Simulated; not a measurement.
## Two runs on C$_{2}$AlF

System: C$_{2}$AlF.
Method of the first run: RKS PBE-D4/def2-TZVPP.

The geometry comes from this level: PBE0-D4/def2-TZVP. Text and figures count atoms from 1; the logs count them from 0 in places.

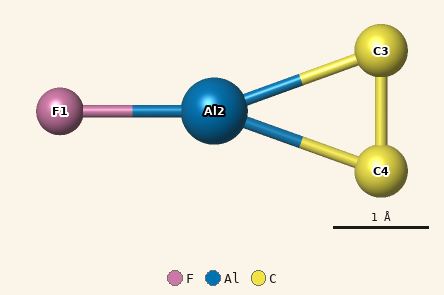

Figure 1. The input geometry (ball-and-stick view, seen at an oblique angle; atoms are numbered from 1 in the order of the input). Sticks mark near contacts. Bond lengths as drawn: Al–C 1.87 Å, Al–F 1.62 Å and C–C 1.27 Å.

## The input, the first run
```yaml
crystal:
  periodic: [false, false, false]
  atoms:
    - {symbol: F, position_ang: [-0.336333, -0.178334, 2.061889]}
    - {symbol: Al, position_ang: [-0.075823, -0.040123, 0.464838]}
    - {symbol: C, position_ang: [0.072630, 0.728430, -1.231639]}
    - {symbol: C, position_ang: [0.339536, -0.509972, -1.295098]}
basis:
  gaussian: {orbitals: def2-TZVPP}
hamiltonian: {xc: pbe, dispersion: d4}
```

Command:
```bash
dft run in.yaml --threads 2 --pin off --events-out ev --progress --plain --max-ram 4352MiB
```

Hardware: 2 threads of Intel Xeon @ 2.50GHz, 11 GiB of memory available, shared host.

## Output (the first run)
```
Functional definition: PBE
  parameter kappa = 0.804
  parameter beta = 0.06672455060314922
  exchange = pbe_x(kappa = kappa, mu = beta*pi^2/3)
  correlation = pbe_c(beta = beta)
785 factors; their error is unknown
mean field evaluation 1: about -11367.4214 eV, gradient 7.0e1 eV
mean field evaluation 2: about -11302.9616 eV, gradient 1.5e2 eV
mean field evaluation 4: about -11377.5951 eV, gradient 2.7e1 eV
mean field evaluation 8: about -11379.0939 eV, gradient 8.3e-2 eV
mean field evaluation 16: about -11379.0854 eV, gradient 1.8e-5 eV
mean field -11379.08535741 eV, -418.1736738637 hartree, gradient 1.8e-5 eV, S^2 0.000000; 0 other end points of the search recorded, 0 dependent functions left out
reference -11379.08539334 eV, -418.1736751842 hartree; 17, 17 occupied and 118, 118 virtual orbitals, 785 factors
Total energy: -11379.15675422 eV, -418.1762976482 hartree
```

For the second run the input was changed thus:
```diff
-    - {symbol: F, position_ang: [-0.336333, -0.178334, 2.061889]}
-    - {symbol: Al, position_ang: [-0.075823, -0.040123, 0.464838]}
-    - {symbol: C, position_ang: [0.072630, 0.728430, -1.231639]}
-    - {symbol: C, position_ang: [0.339536, -0.509972, -1.295098]}
+    - {symbol: F, position_ang: [-0.439268, 0.489204, 1.870043]}
+    - {symbol: Al, position_ang: [0.536649, -0.558777, -2.328876]}
+    - {symbol: C, position_ang: [0.106993, -0.097012, -0.480705]}
+    - {symbol: C, position_ang: [-0.160404, 0.189909, 0.670033]}
```

How does the second run compare with the first run?

With the same method and basis, the second run lies 26.8 kcal/mol higher.

## Output (the second run)
```
Functional definition: PBE
  parameter kappa = 0.804
  parameter beta = 0.06672455060314922
  exchange = pbe_x(kappa = kappa, mu = beta*pi^2/3)
  correlation = pbe_c(beta = beta)
785 factors; their error is unknown
mean field evaluation 1: about -11367.8523 eV, gradient 6.6e1 eV
mean field evaluation 2: about -11321.4262 eV, gradient 1.3e2 eV
mean field evaluation 4: about -11374.1227 eV, gradient 3.8e1 eV
mean field evaluation 8: about -11377.9152 eV, gradient 1.5e-1 eV
mean field evaluation 16: about -11377.9072 eV, gradient 1.5e-4 eV
mean field -11377.90715029 eV, -418.1303755505 hartree, gradient 3.6e-5 eV, S^2 0.000000; 0 other end points of the search recorded, 0 dependent functions left out
reference -11377.90717861 eV, -418.1303765915 hartree; 17, 17 occupied and 118, 118 virtual orbitals, 785 factors
Total energy: -11377.99364333 eV, -418.1335541113 hartree
```

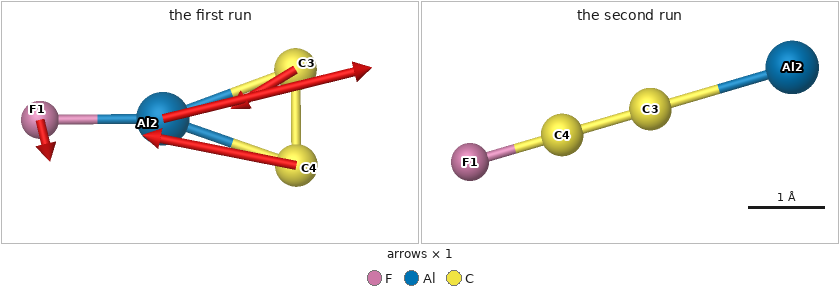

Figure 2. The two input geometries at one scale (ball-and-stick view, seen at a tilt). The red arrows on the first give the shifts of the atoms after the best rigid fit, at true length. The atom that moves furthest after the best rigid fit is Al2 (2.85 Å). Largest moves by element: Al 2.85 Å, C 2.08 Å, F 0.57 Å. Among the contacts that change: F1–Al2 1.624 → 4.436 Å, F1–C4 3.440 → 1.268 Å, Al2–C4 1.868 → 3.169 Å, Al2–C3 1.868 → 1.953 Å.

## The two runs side by side

| quantity | the first run | the second run |
| --- | --- | --- |
| outcome | converged | converged |
| total energy (hartree) | −418.176298 | −418.133554 |
| basis functions | 135 | 135 |
| wall time (shared host) | 1.5 s | 1.9 s |
